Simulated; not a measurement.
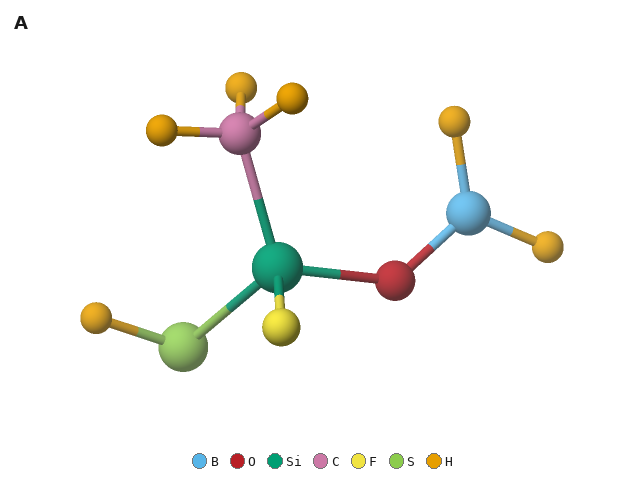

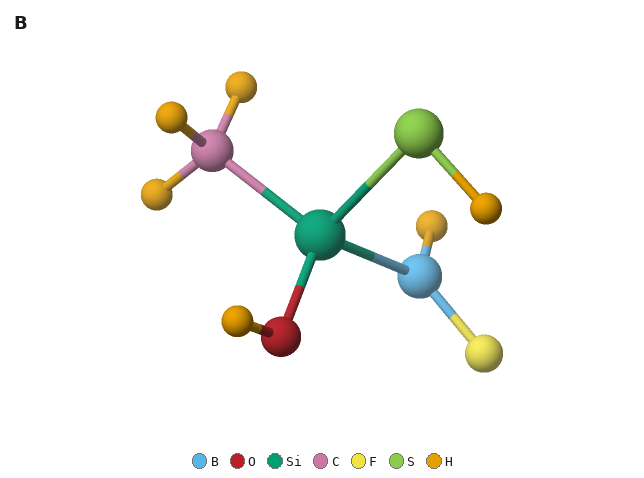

2 stationary structures of one formula. Geometries: PBE-D4/def2-SVP. Electronic energies: PBE-D4/def2-SVP, without zero-point energy. No frequency run is at hand to confirm each as a minimum. Each is one conformer, not always the lowest.

**Are they conformers, stereoisomers or constitutional isomers?**

They are constitutional isomers of CH6BFOSSi: A `BO[Si@](C)(F)S`, B `C[Si@](O)(S)BF`.

**Which structure is the most stable?**

A is lowest; B lies 33.9 kcal/mol above it.

Of two timed runs behind this (inputs of 12 atoms), the shorter took 51 s of wall time and the longer 2.6 min, on 2 threads of AMD EPYC 7R13. The hosts were shared, and the program was a development build.
